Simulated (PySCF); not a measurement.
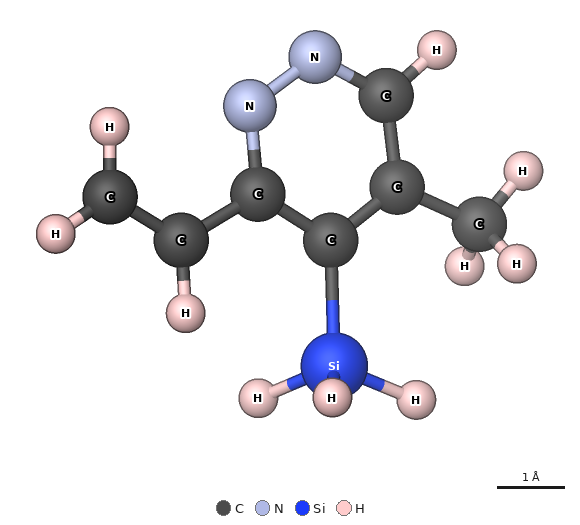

Starting structure of C$_{7}$H$_{10}$N$_{2}$Si. Style: ball-and-stick. Shown at a tilt.

The start comes from GFN2-xTB. Its atoms were then displaced at random by about 0.01 Å.

The calculation used PySCF, PBE0-D3(BJ)/def2-SVP geometry optimisation, gas phase.

```xyz
20

C     3.4729   -0.1474    0.4446
C     2.2539    0.3883    0.1664
C     1.0071   -0.3892    0.2121
N     1.2046   -1.6622    0.5596
N     0.1506   -2.4631    0.6338
C    -1.0595   -1.9976    0.3832
C    -1.3107   -0.6816    0.0174
C    -2.7135   -0.2551   -0.2612
C    -0.2334    0.1903   -0.0552
Si   -0.3916    2.0092   -0.5504
H     3.5386   -1.1615    0.7232
H     4.3572    0.4700    0.4036
H     2.1261    1.4436   -0.1173
H    -1.8687   -2.7261    0.4834
H    -3.0312    0.5295    0.4188
H    -2.8277    0.1187   -1.2695
H    -3.4050   -1.0891   -0.1223
H    -1.7871    2.3883   -0.8165
H     0.3852    2.2191   -1.7813
H     0.0814    2.8313    0.5576
```

Predict the outcome.

Over 9 geometry steps the energy falls by 3.94 kcal/mol. The largest move after the best rigid fit is that of H20, 0.10 Å. By element the largest moves are H 0.10 Å, N 0.05 Å, C 0.04 Å, Si 0.03 Å. Some distances before and after: C1–H11 1.054 → 1.093 Å, Si10–H20 1.459 → 1.493 Å, C1–C2 1.360 → 1.337 Å, N4–N5 1.326 → 1.305 Å. Bond angles that change, for instance: H19–Si10–H20 112.6° → 108.6°, C1–C2–H13 122.3° → 119.1°, C2–C3–N4 112.8° → 115.6°.

Final geometry:

```xyz
20

C     3.4782   -0.1045    0.4444
C     2.2653    0.3843    0.1651
C     1.0239   -0.4042    0.2252
N     1.1716   -1.6891    0.5748
N     0.1367   -2.4791    0.6561
C    -1.0751   -2.0091    0.3874
C    -1.3417   -0.6853    0.0151
C    -2.7547   -0.2703   -0.2636
C    -0.2357    0.1717   -0.0707
Si   -0.3686    2.0011   -0.5437
H     3.5909   -1.1507    0.7387
H     4.3674    0.5264    0.3827
H     2.1702    1.4347   -0.1286
H    -1.8892   -2.7361    0.4764
H    -3.0802    0.5320    0.4161
H    -2.8669    0.1107   -1.2902
H    -3.4418   -1.1184   -0.1398
H    -1.7901    2.3789   -0.7787
H     0.4097    2.2688   -1.7901
H     0.1790    2.8537    0.5534
```

After the run, drawn alike:

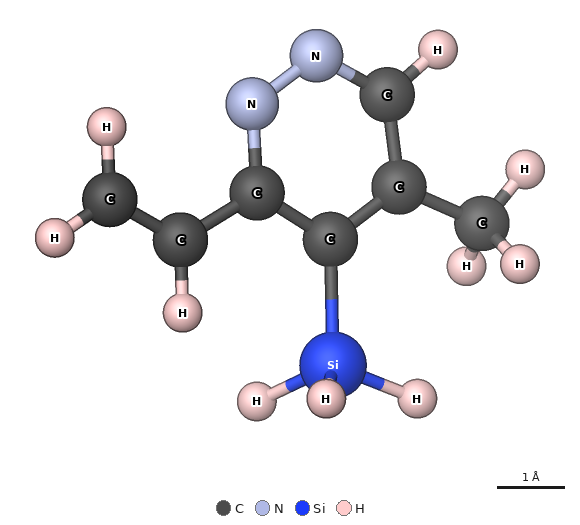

Time and hardware: the PBE0-D3(BJ)/def2-SVP geometry optimisation behind this (20 atoms in its input) needed 3.1 min of wall time on one thread of Arm Neoverse V2, with a peak memory of 0.86 GiB. The host was shared with other jobs, which can slow a run.
